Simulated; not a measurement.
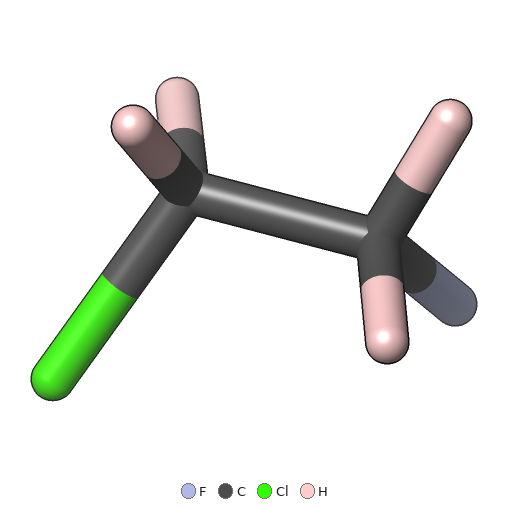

The geometry was computed by an optimisation with PBE-D4/def2-SVP. No frequency run is at hand to confirm it as a minimum. Properties computed with RKS PBE-D4/def2-SVP.

Estimate the dispersion correction.

−12.2 kJ/mol.

Estimate the dipole moment.

2.46 D.

Cost: the run behind this (8 atoms in its input) needed 16 s (wall time) on 2 threads of Arm Neoverse V2. The host was shared with other jobs. The program was a development build.
